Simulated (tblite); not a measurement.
**Run report: C₃H₈GeNO (charge −1), nudged elastic band**

System: C₃H₈GeNO, charge −1.
Method: GFN2-xTB climbing-image nudged elastic band, gas phase (tblite 0.8.0).

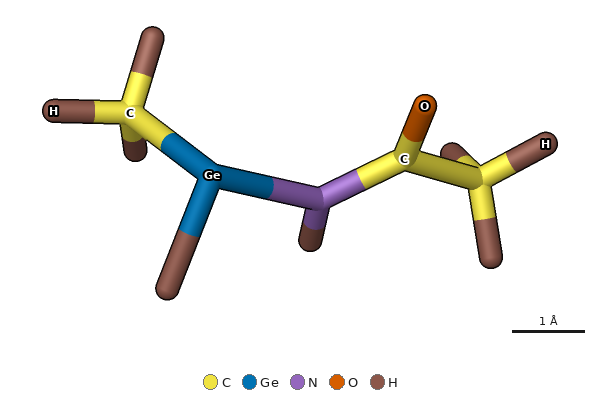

Figure 1. The structure as given in the input (stick view, seen at a tilt). Sticks mark near contacts.

### Input file
```
{"job": {"xc": "GFN2-xTB", "basis": "xTB", "kind": "neb"}, "charge": -1, "multiplicity": 1}
C     -2.393445     0.298311     1.002533
Ge    -1.647536    -1.034697    -0.406668
N      0.131952    -0.126665    -0.382698
C      1.215632    -0.744185     0.022194
C      2.506920     0.101892     0.053676
O      1.249141    -1.925756     0.361566
H     -3.485532     0.294223     1.000056
H     -2.068419     1.325447     0.839906
H     -2.074049     0.007210     2.006971
H     -2.108035     0.033239    -1.701785
H      0.228170     0.848967    -0.619088
H      3.343065    -0.512113     0.381276
H      2.384714     0.938371     0.741485
H      2.716745     0.495282    -0.940637
```

The first line tells a small driver script what to run in tblite; the rest is the geometry in Å.

Hardware: 1 CPU thread, shared host.

Command:
```bash
OMP_NUM_THREADS=1 python <driver script> task.json out
```

### Log
```
image   E - E0 / eV
  0       0.0000
  1       0.2346
  2       0.5030
  3       0.3525
  4       0.1794
  5       0.1510
  6       0.1373
```

### Key numbers

- outcome: converged
- forward barrier: 0.503 eV
- wall time: 7.8 s
- peak memory: 0.2 GiB

Hardware: one thread of AMD EPYC. The machine was shared with other jobs.
